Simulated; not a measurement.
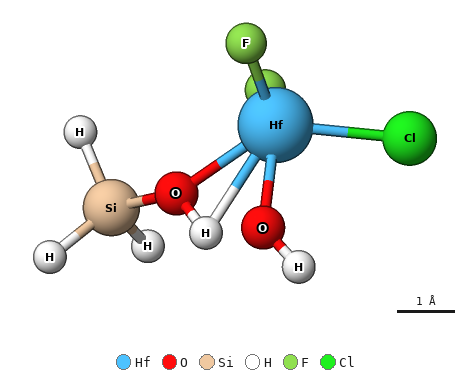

Figure 1. The structure as given in the input (ball-and-stick view, seen at a tilt). Sticks mark near contacts. Bond lengths as drawn: Cl–Hf 2.38 Å, F–Hf 1.91 to 1.93 Å, Hf–O 2.13 to 2.18 Å, H–Hf 2.29 Å, H–O 0.97 to 1.17 Å, H–Si 1.50 Å and O–Si 1.70 Å.

Molecular dynamics, with input and output: HfSiH5ClO2F2 (part 1 of 5)

- system: HfSiH5ClO2F2
- method: RKS PBE/def2-SVP

It belongs to a series of runs on one base structure; here: dynamics from the highest image of the converged band.

Input file
```yaml
crystal:
  periodic: [false, false, false]
  atoms:
    - { symbol: Hf, position_ang: [0.052861, -0.410215, 0.003041] }
    - { symbol: O, position_ang: [-0.297977, -0.717546, 2.130628] }
    - { symbol: Si, position_ang: [-1.294931, -0.175253, 3.400829] }
    - { symbol: H, position_ang: [-2.693674, -0.686262, 3.206138] }
    - { symbol: H, position_ang: [-0.736206, -0.71379, 4.686352] }
    - { symbol: H, position_ang: [-1.275564, 1.322195, 3.400724] }
    - { symbol: F, position_ang: [1.568388, 0.737992, -0.221114] }
    - { symbol: F, position_ang: [-1.507945, 0.717702, 0.097436] }
    - { symbol: Cl, position_ang: [-0.426573, -1.496621, -2.062522] }
    - { symbol: O, position_ang: [0.740689, -2.246766, 0.824451] }
    - { symbol: H, position_ang: [0.698887, -3.164216, 0.508676] }
    - { symbol: H, position_ang: [0.188744, -1.74652, 1.859159] }
basis:
  gaussian: { orbitals: def2-SVP }
hamiltonian:
  xc: pbe
md:
  timestep: 0.5
  n_steps: 200
  ensemble: nve
  temperature: 100.0
  initial_velocities: maxwell_boltzmann
  seed: 2713
```

Command:
```bash
dft run input.yaml --threads 4 --pin off --max-ram 5120MiB --backend cpu --events-out ev --progress --plain --runs-dir out
```

What the program printed
```
Engine: dft, aarch64-unknown-linux-gnu
Functional definition: PBE
  parameter kappa = 0.804
  parameter beta = 0.06672455060314922
  exchange = pbe_x(kappa = kappa, mu = beta*pi^2/3)
  correlation = pbe_c(beta = beta)
1577 factors; their error is unknown
mean field evaluation 1: about -31281.6371 eV, gradient 8.6e1 eV
mean field evaluation 2: about -31186.6710 eV, gradient 2.4e2 eV
mean field evaluation 4: about -31293.4681 eV, gradient 2.0e1 eV
mean field evaluation 8: about -31294.1624 eV, gradient 1.9e-1 eV
mean field evaluation 16: about -31294.0411 eV, gradient 4.7e-4 eV
mean field -31294.04106578 eV, -1150.0347973045 hartree, gradient 3.8e-5 eV, S^2 0.000000; 0 other end points of the search recorded, 0 dependent functions left out
the calculation of the forces begins
reference -31294.04114351 eV, -1150.0348001612 hartree; 41, 41 occupied and 108, 108 virtual orbitals, 1577 factors
md step     0: t =     0.00 fs  T =   100.0 K  F+E_penalty+E_count = -31294.04106578 eV  E_kin = 0.129260 eV  conserved = -31293.91180578 eV  (32 SCF iters)
these checks for a lower state are left out or cut short: starts, cluster_reference, orbital_swaps, neighbouring_geometries, increment
1577 factors; their error is unknown
mean field -31294.04019864 eV, -1150.0347654378 hartree, gradient 1.2e-5 eV, S^2 0.000000; 0 other end points of the search recorded, 0 dependent functions left out
the calculation of the forces begins
reference -31294.04027641 eV, -1150.0347682956 hartree; 41, 41 occupied and 108, 108 virtual orbitals, 1577 factors
md step     1: t =     0.50 fs  T =    99.3 K  F+E_penalty+E_count = -31294.04019864 eV  E_kin = 0.128414 eV  conserved = -31293.91178437 eV  (32 SCF iters)
[... from here on the SCF iterations and repeated set-up lines of each step are left out, up to the last step ...]
md step     2: t =     1.00 fs  T =    97.7 K  F+E_penalty+E_count = -31294.03800237 eV  E_kin = 0.126259 eV  conserved = -31293.91174349 eV  (32 SCF iters)
md step     3: t =     1.50 fs  T =    95.5 K  F+E_penalty+E_count = -31294.03509554 eV  E_kin = 0.123395 eV  conserved = -31293.91170074 eV  (32 SCF iters)
md step     4: t =     2.00 fs  T =    93.2 K  F+E_penalty+E_count = -31294.03212688 eV  E_kin = 0.120451 eV  conserved = -31293.91167554 eV  (33 SCF iters)
md step     5: t =     2.50 fs  T =    91.1 K  F+E_penalty+E_count = -31294.02948006 eV  E_kin = 0.117803 eV  conserved = -31293.91167722 eV  (33 SCF iters)
md step     6: t =     3.00 fs  T =    89.3 K  F+E_penalty+E_count = -31294.02713241 eV  E_kin = 0.115433 eV  conserved = -31293.91169960 eV  (32 SCF iters)
md step     7: t =     3.50 fs  T =    87.4 K  F+E_penalty+E_count = -31294.02474676 eV  E_kin = 0.113021 eV  conserved = -31293.91172565 eV  (32 SCF iters)
md step     8: t =     4.00 fs  T =    85.2 K  F+E_penalty+E_count = -31294.02192998 eV  E_kin = 0.110192 eV  conserved = -31293.91173806 eV  (32 SCF iters)
md step     9: t =     4.50 fs  T =    82.6 K  F+E_penalty+E_count = -31294.01849747 eV  E_kin = 0.106769 eV  conserved = -31293.91172888 eV  (32 SCF iters)
md step    10: t =     5.00 fs  T =    79.6 K  F+E_penalty+E_count = -31294.01459944 eV  E_kin = 0.102898 eV  conserved = -31293.91170162 eV  (32 SCF iters)
md step    11: t =     5.50 fs  T =    76.6 K  F+E_penalty+E_count = -31294.01066546 eV  E_kin = 0.098997 eV  conserved = -31293.91166859 eV  (32 SCF iters)
md step    12: t =     6.00 fs  T =    73.9 K  F+E_penalty+E_count = -31294.00721679 eV  E_kin = 0.095573 eV  conserved = -31293.91164364 eV  (32 SCF iters)
md step    13: t =     6.50 fs  T =    72.0 K  F+E_penalty+E_count = -31294.00464919 eV  E_kin = 0.093013 eV  conserved = -31293.91163644 eV  (32 SCF iters)
md step    14: t =     7.00 fs  T =    70.7 K  F+E_penalty+E_count = -31294.00307923 eV  E_kin = 0.091430 eV  conserved = -31293.91164908 eV  (32 SCF iters)
md step    15: t =     7.50 fs  T =    70.1 K  F+E_penalty+E_count = -31294.00231235 eV  E_kin = 0.090637 eV  conserved = -31293.91167559 eV  (32 SCF iters)
md step    16: t =     8.00 fs  T =    69.8 K  F+E_penalty+E_count = -31294.00194331 eV  E_kin = 0.090241 eV  conserved = -31293.91170238 eV  (32 SCF iters)
md step    17: t =     8.50 fs  T =    69.5 K  F+E_penalty+E_count = -31294.00156136 eV  E_kin = 0.089845 eV  conserved = -31293.91171604 eV  (32 SCF iters)
md step    18: t =     9.00 fs  T =    69.1 K  F+E_penalty+E_count = -31294.00097160 eV  E_kin = 0.089265 eV  conserved = -31293.91170667 eV  (32 SCF iters)
md step    19: t =     9.50 fs  T =    68.6 K  F+E_penalty+E_count = -31294.00034024 eV  E_kin = 0.088664 eV  conserved = -31293.91167585 eV  (33 SCF iters)
md step    20: t =    10.00 fs  T =    68.5 K  F+E_penalty+E_count = -31294.00016498 eV  E_kin = 0.088528 eV  conserved = -31293.91163706 eV  (32 SCF iters)
md step    21: t =    10.50 fs  T =    69.2 K  F+E_penalty+E_count = -31294.00105969 eV  E_kin = 0.089449 eV  conserved = -31293.91161112 eV  (32 SCF iters)
md step    22: t =    11.00 fs  T =    71.0 K  F+E_penalty+E_count = -31294.00344167 eV  E_kin = 0.091828 eV  conserved = -31293.91161349 eV  (32 SCF iters)
md step    23: t =    11.50 fs  T =    74.0 K  F+E_penalty+E_count = -31294.00729751 eV  E_kin = 0.095652 eV  conserved = -31293.91164518 eV  (32 SCF iters)
md step    24: t =    12.00 fs  T =    77.7 K  F+E_penalty+E_count = -31294.01216744 eV  E_kin = 0.100475 eV  conserved = -31293.91169207 eV  (32 SCF iters)
md step    25: t =    12.50 fs  T =    81.7 K  F+E_penalty+E_count = -31294.01735948 eV  E_kin = 0.105626 eV  conserved = -31293.91173342 eV  (32 SCF iters)
md step    26: t =    13.00 fs  T =    85.5 K  F+E_penalty+E_count = -31294.02226438 eV  E_kin = 0.110511 eV  conserved = -31293.91175318 eV  (32 SCF iters)
md step    27: t =    13.50 fs  T =    88.9 K  F+E_penalty+E_count = -31294.02659837 eV  E_kin = 0.114850 eV  conserved = -31293.91174877 eV  (32 SCF iters)
md step    28: t =    14.00 fs  T =    91.9 K  F+E_penalty+E_count = -31294.03045599 eV  E_kin = 0.118728 eV  conserved = -31293.91172810 eV  (32 SCF iters)
md step    29: t =    14.50 fs  T =    94.8 K  F+E_penalty+E_count = -31294.03418195 eV  E_kin = 0.122477 eV  conserved = -31293.91170480 eV  (32 SCF iters)
md step    30: t =    15.00 fs  T =    97.8 K  F+E_penalty+E_count = -31294.03814474 eV  E_kin = 0.126450 eV  conserved = -31293.91169520 eV  (32 SCF iters)
md step    31: t =    15.50 fs  T =   101.2 K  F+E_penalty+E_count = -31294.04250765 eV  E_kin = 0.130801 eV  conserved = -31293.91170639 eV  (32 SCF iters)
md step    32: t =    16.00 fs  T =   104.7 K  F+E_penalty+E_count = -31294.04710744 eV  E_kin = 0.135370 eV  conserved = -31293.91173711 eV  (33 SCF iters)
md step    33: t =    16.50 fs  T =   108.1 K  F+E_penalty+E_count = -31294.05147441 eV  E_kin = 0.139698 eV  conserved = -31293.91177671 eV  (33 SCF iters)
md step    34: t =    17.00 fs  T =   110.8 K  F+E_penalty+E_count = -31294.05499858 eV  E_kin = 0.143189 eV  conserved = -31293.91180939 eV  (33 SCF iters)
md step    35: t =    17.50 fs  T =   112.5 K  F+E_penalty+E_count = -31294.05718202 eV  E_kin = 0.145362 eV  conserved = -31293.91181990 eV  (33 SCF iters)
md step    36: t =    18.00 fs  T =   113.0 K  F+E_penalty+E_count = -31294.05787565 eV  E_kin = 0.146074 eV  conserved = -31293.91180131 eV  (32 SCF iters)
md step    37: t =    18.50 fs  T =   112.7 K  F+E_penalty+E_count = -31294.05738192 eV  E_kin = 0.145622 eV  conserved = -31293.91176010 eV  (32 SCF iters)
md step    38: t =    19.00 fs  T =   111.9 K  F+E_penalty+E_count = -31294.05635221 eV  E_kin = 0.144638 eV  conserved = -31293.91171389 eV  (31 SCF iters)
md step    39: t =    19.50 fs  T =   111.3 K  F+E_penalty+E_count = -31294.05551502 eV  E_kin = 0.143833 eV  conserved = -31293.91168218 eV  (30 SCF iters)
md step    40: t =    20.00 fs  T =   111.2 K  F+E_penalty+E_count = -31294.05537701 eV  E_kin = 0.143702 eV  conserved = -31293.91167500 eV  (32 SCF iters)
md step    41: t =    20.50 fs  T =   111.7 K  F+E_penalty+E_count = -31294.05606645 eV  E_kin = 0.144378 eV  conserved = -31293.91168811 eV  (31 SCF iters)
md step    42: t =    21.00 fs  T =   112.7 K  F+E_penalty+E_count = -31294.05739596 eV  E_kin = 0.145689 eV  conserved = -31293.91170690 eV  (31 SCF iters)
md step    43: t =    21.50 fs  T =   114.0 K  F+E_penalty+E_count = -31294.05908265 eV  E_kin = 0.147366 eV  conserved = -31293.91171682 eV  (31 SCF iters)
md step    44: t =    22.00 fs  T =   115.5 K  F+E_penalty+E_count = -31294.06097343 eV  E_kin = 0.149262 eV  conserved = -31293.91171121 eV  (31 SCF iters)
md step    45: t =    22.50 fs  T =   117.2 K  F+E_penalty+E_count = -31294.06315105 eV  E_kin = 0.151457 eV  conserved = -31293.91169425 eV  (31 SCF iters)
md step    46: t =    23.00 fs  T =   119.3 K  F+E_penalty+E_count = -31294.06588292 eV  E_kin = 0.154208 eV  conserved = -31293.91167469 eV  (31 SCF iters)
md step    47: t =    23.50 fs  T =   122.1 K  F+E_penalty+E_count = -31294.06947686 eV  E_kin = 0.157813 eV  conserved = -31293.91166341 eV  (31 SCF iters)
md step    48: t =    24.00 fs  T =   125.7 K  F+E_penalty+E_count = -31294.07411957 eV  E_kin = 0.162454 eV  conserved = -31293.91166550 eV  (31 SCF iters)
md step    49: t =    24.50 fs  T =   130.0 K  F+E_penalty+E_count = -31294.07978325 eV  E_kin = 0.168102 eV  conserved = -31293.91168142 eV  (32 SCF iters)
md step    50: t =    25.00 fs  T =   135.0 K  F+E_penalty+E_count = -31294.08622210 eV  E_kin = 0.174516 eV  conserved = -31293.91170560 eV  (32 SCF iters)
md step    51: t =    25.50 fs  T =   140.3 K  F+E_penalty+E_count = -31294.09306033 eV  E_kin = 0.181331 eV  conserved = -31293.91172899 eV  (32 SCF iters)
md step    52: t =    26.00 fs  T =   145.6 K  F+E_penalty+E_count = -31294.09993485 eV  E_kin = 0.188192 eV  conserved = -31293.91174250 eV  (32 SCF iters)
md step    53: t =    26.50 fs  T =   150.8 K  F+E_penalty+E_count = -31294.10663718 eV  E_kin = 0.194896 eV  conserved = -31293.91174122 eV  (32 SCF iters)
md step    54: t =    27.00 fs  T =   155.9 K  F+E_penalty+E_count = -31294.11318789 eV  E_kin = 0.201460 eV  conserved = -31293.91172797 eV  (32 SCF iters)
md step    55: t =    27.50 fs  T =   161.0 K  F+E_penalty+E_count = -31294.11978889 eV  E_kin = 0.208075 eV  conserved = -31293.91171371 eV  (32 SCF iters)
md step    56: t =    28.00 fs  T =   166.3 K  F+E_penalty+E_count = -31294.12665094 eV  E_kin = 0.214938 eV  conserved = -31293.91171288 eV  (32 SCF iters)
md step    57: t =    28.50 fs  T =   171.8 K  F+E_penalty+E_count = -31294.13377504 eV  E_kin = 0.222041 eV  conserved = -31293.91173396 eV  (32 SCF iters)
md step    58: t =    29.00 fs  T =   177.2 K  F+E_penalty+E_count = -31294.14082583 eV  E_kin = 0.229053 eV  conserved = -31293.91177246 eV  (32 SCF iters)
md step    59: t =    29.50 fs  T =   182.1 K  F+E_penalty+E_count = -31294.14720221 eV  E_kin = 0.235391 eV  conserved = -31293.91181156 eV  (33 SCF iters)
md step    60: t =    30.00 fs  T =   186.0 K  F+E_penalty+E_count = -31294.15229270 eV  E_kin = 0.240461 eV  conserved = -31293.91183190 eV  (33 SCF iters)
md step    61: t =    30.50 fs  T =   188.7 K  F+E_penalty+E_count = -31294.15577606 eV  E_kin = 0.243956 eV  conserved = -31293.91182041 eV  (32 SCF iters)
md step    62: t =    31.00 fs  T =   190.3 K  F+E_penalty+E_count = -31294.15781106 eV  E_kin = 0.246030 eV  conserved = -31293.91178076 eV  (32 SCF iters)
md step    63: t =    31.50 fs  T =   191.3 K  F+E_penalty+E_count = -31294.15900732 eV  E_kin = 0.247281 eV  conserved = -31293.91172590 eV  (33 SCF iters)
md step    64: t =    32.00 fs  T =   192.3 K  F+E_penalty+E_count = -31294.16021939 eV  E_kin = 0.248545 eV  conserved = -31293.91167442 eV  (33 SCF iters)
md step    65: t =    32.50 fs  T =   193.9 K  F+E_penalty+E_count = -31294.16225267 eV  E_kin = 0.250610 eV  conserved = -31293.91164309 eV  (32 SCF iters)
md step    66: t =    33.00 fs  T =   196.5 K  F+E_penalty+E_count = -31294.16560111 eV  E_kin = 0.253961 eV  conserved = -31293.91164049 eV  (32 SCF iters)
md step    67: t =    33.50 fs  T =   200.1 K  F+E_penalty+E_count = -31294.17030831 eV  E_kin = 0.258643 eV  conserved = -31293.91166502 eV  (32 SCF iters)
md step    68: t =    34.00 fs  T =   204.5 K  F+E_penalty+E_count = -31294.17599405 eV  E_kin = 0.264289 eV  conserved = -31293.91170507 eV  (32 SCF iters)
md step    69: t =    34.50 fs  T =   209.1 K  F+E_penalty+E_count = -31294.18204040 eV  E_kin = 0.270298 eV  conserved = -31293.91174242 eV  (32 SCF iters)
md step    70: t =    35.00 fs  T =   213.6 K  F+E_penalty+E_count = -31294.18787879 eV  E_kin = 0.276120 eV  conserved = -31293.91175913 eV  (32 SCF iters)
md step    71: t =    35.50 fs  T =   217.8 K  F+E_penalty+E_count = -31294.19326916 eV  E_kin = 0.281524 eV  conserved = -31293.91174556 eV  (33 SCF iters)
md step    72: t =    36.00 fs  T =   221.8 K  F+E_penalty+E_count = -31294.19844142 eV  E_kin = 0.286734 eV  conserved = -31293.91170719 eV  (31 SCF iters)
md step    73: t =    36.50 fs  T =   226.2 K  F+E_penalty+E_count = -31294.20400278 eV  E_kin = 0.292338 eV  conserved = -31293.91166451 eV  (31 SCF iters)
md step    74: t =    37.00 fs  T =   231.3 K  F+E_penalty+E_count = -31294.21062053 eV  E_kin = 0.298978 eV  conserved = -31293.91164265 eV  (31 SCF iters)
md step    75: t =    37.50 fs  T =   237.5 K  F+E_penalty+E_count = -31294.21863063 eV  E_kin = 0.306972 eV  conserved = -31293.91165864 eV  (31 SCF iters)
md step    76: t =    38.00 fs  T =   244.5 K  F+E_penalty+E_count = -31294.22778225 eV  E_kin = 0.316072 eV  conserved = -31293.91171058 eV  (31 SCF iters)
md step    77: t =    38.50 fs  T =   251.8 K  F+E_penalty+E_count = -31294.23727084 eV  E_kin = 0.325492 eV  conserved = -31293.91177924 eV  (31 SCF iters)
md step    78: t =    39.00 fs  T =   258.5 K  F+E_penalty+E_count = -31294.24603868 eV  E_kin = 0.334200 eV  conserved = -31293.91183824 eV  (31 SCF iters)
md step    79: t =    39.50 fs  T =   264.1 K  F+E_penalty+E_count = -31294.25317919 eV  E_kin = 0.341312 eV  conserved = -31293.91186732 eV  (31 SCF iters)
md step    80: t =    40.00 fs  T =   268.0 K  F+E_penalty+E_count = -31294.25824773 eV  E_kin = 0.346386 eV  conserved = -31293.91186169 eV  (32 SCF iters)
md step    81: t =    40.50 fs  T =   270.4 K  F+E_penalty+E_count = -31294.26135275 eV  E_kin = 0.349524 eV  conserved = -31293.91182834 eV  (32 SCF iters)
md step    82: t =    41.00 fs  T =   271.7 K  F+E_penalty+E_count = -31294.26303592 eV  E_kin = 0.351252 eV  conserved = -31293.91178424 eV  (32 SCF iters)
md step    83: t =    41.50 fs  T =   272.5 K  F+E_penalty+E_count = -31294.26400928 eV  E_kin = 0.352261 eV  conserved = -31293.91174793 eV  (32 SCF iters)
md step    84: t =    42.00 fs  T =   273.2 K  F+E_penalty+E_count = -31294.26486656 eV  E_kin = 0.353134 eV  conserved = -31293.91173261 eV  (32 SCF iters)
md step    85: t =    42.50 fs  T =   274.0 K  F+E_penalty+E_count = -31294.26587113 eV  E_kin = 0.354129 eV  conserved = -31293.91174262 eV  (32 SCF iters)
md step    86: t =    43.00 fs  T =   274.7 K  F+E_penalty+E_count = -31294.26688707 eV  E_kin = 0.355115 eV  conserved = -31293.91177188 eV  (31 SCF iters)
md step    87: t =    43.50 fs  T =   275.2 K  F+E_penalty+E_count = -31294.26747645 eV  E_kin = 0.355671 eV  conserved = -31293.91180579 eV  (31 SCF iters)
md step    88: t =    44.00 fs  T =   274.9 K  F+E_penalty+E_count = -31294.26712909 eV  E_kin = 0.355303 eV  conserved = -31293.91182627 eV  (31 SCF iters)
md step    89: t =    44.50 fs  T =   273.6 K  F+E_penalty+E_count = -31294.26554005 eV  E_kin = 0.353719 eV  conserved = -31293.91182079 eV  (30 SCF iters)
md step    90: t =    45.00 fs  T =   271.6 K  F+E_penalty+E_count = -31294.26281023 eV  E_kin = 0.351023 eV  conserved = -31293.91178680 eV  (33 SCF iters)
md step    91: t =    45.50 fs  T =   269.0 K  F+E_penalty+E_count = -31294.25947509 eV  E_kin = 0.347740 eV  conserved = -31293.91173464 eV  (33 SCF iters)
md step    92: t =    46.00 fs  T =   266.6 K  F+E_penalty+E_count = -31294.25633360 eV  E_kin = 0.344647 eV  conserved = -31293.91168636 eV  (33 SCF iters)
md step    93: t =    46.50 fs  T =   265.0 K  F+E_penalty+E_count = -31294.25413859 eV  E_kin = 0.342479 eV  conserved = -31293.91165932 eV  (33 SCF iters)
md step    94: t =    47.00 fs  T =   264.3 K  F+E_penalty+E_count = -31294.25331387 eV  E_kin = 0.341651 eV  conserved = -31293.91166303 eV  (32 SCF iters)
md step    95: t =    47.50 fs  T =   264.7 K  F+E_penalty+E_count = -31294.25380994 eV  E_kin = 0.342116 eV  conserved = -31293.91169383 eV  (32 SCF iters)
md step    96: t =    48.00 fs  T =   265.7 K  F+E_penalty+E_count = -31294.25516176 eV  E_kin = 0.343424 eV  conserved = -31293.91173765 eV  (32 SCF iters)
md step    97: t =    48.50 fs  T =   266.8 K  F+E_penalty+E_count = -31294.25670694 eV  E_kin = 0.344930 eV  conserved = -31293.91177665 eV  (33 SCF iters)
md step    98: t =    49.00 fs  T =   267.7 K  F+E_penalty+E_count = -31294.25785998 eV  E_kin = 0.346063 eV  conserved = -31293.91179728 eV  (33 SCF iters)
md step    99: t =    49.50 fs  T =   268.1 K  F+E_penalty+E_count = -31294.25832031 eV  E_kin = 0.346525 eV  conserved = -31293.91179575 eV  (32 SCF iters)
md step   100: t =    50.00 fs  T =   267.9 K  F+E_penalty+E_count = -31294.25812864 eV  E_kin = 0.346350 eV  conserved = -31293.91177882 eV  (32 SCF iters)
md step   101: t =    50.50 fs  T =   267.5 K  F+E_penalty+E_count = -31294.25755819 eV  E_kin = 0.345798 eV  conserved = -31293.91176009 eV  (32 SCF iters)
md step   102: t =    51.00 fs  T =   267.0 K  F+E_penalty+E_count = -31294.25690134 eV  E_kin = 0.345148 eV  conserved = -31293.91175336 eV  (31 SCF iters)
md step   103: t =    51.50 fs  T =   266.5 K  F+E_penalty+E_count = -31294.25625401 eV  E_kin = 0.344488 eV  conserved = -31293.91176617 eV  (32 SCF iters)
md step   104: t =    52.00 fs  T =   265.8 K  F+E_penalty+E_count = -31294.25539557 eV  E_kin = 0.343599 eV  conserved = -31293.91179665 eV  (32 SCF iters)
md step   105: t =    52.50 fs  T =   264.6 K  F+E_penalty+E_count = -31294.25381629 eV  E_kin = 0.341982 eV  conserved = -31293.91183435 eV  (32 SCF iters)
md step   106: t =    53.00 fs  T =   262.3 K  F+E_penalty+E_count = -31294.25088338 eV  E_kin = 0.339019 eV  conserved = -31293.91186429 eV  (31 SCF iters)
md step   107: t =    53.50 fs  T =   258.6 K  F+E_penalty+E_count = -31294.24608040 eV  E_kin = 0.334208 eV  conserved = -31293.91187284 eV  (32 SCF iters)
md step   108: t =    54.00 fs  T =   253.3 K  F+E_penalty+E_count = -31294.23922527 eV  E_kin = 0.327371 eV  conserved = -31293.91185429 eV  (31 SCF iters)
md step   109: t =    54.50 fs  T =   246.6 K  F+E_penalty+E_count = -31294.23057594 eV  E_kin = 0.318765 eV  conserved = -31293.91181122 eV  (31 SCF iters)
md step   110: t =    55.00 fs  T =   239.1 K  F+E_penalty+E_count = -31294.22079042 eV  E_kin = 0.309036 eV  conserved = -31293.91175415 eV  (31 SCF iters)
md step   111: t =    55.50 fs  T =   231.4 K  F+E_penalty+E_count = -31294.21075730 eV  E_kin = 0.299058 eV  conserved = -31293.91169889 eV  (32 SCF iters)
md step   112: t =    56.00 fs  T =   224.1 K  F+E_penalty+E_count = -31294.20135426 eV  E_kin = 0.289694 eV  conserved = -31293.91165998 eV  (31 SCF iters)
```

Time and hardware: the PBE/def2-SVP dynamics run behind this (12 atoms in its input) took 8.6 min on 4 threads of Arm Neoverse V1, with a peak memory of 0.23 GiB. The host was shared, and the program was a development build.
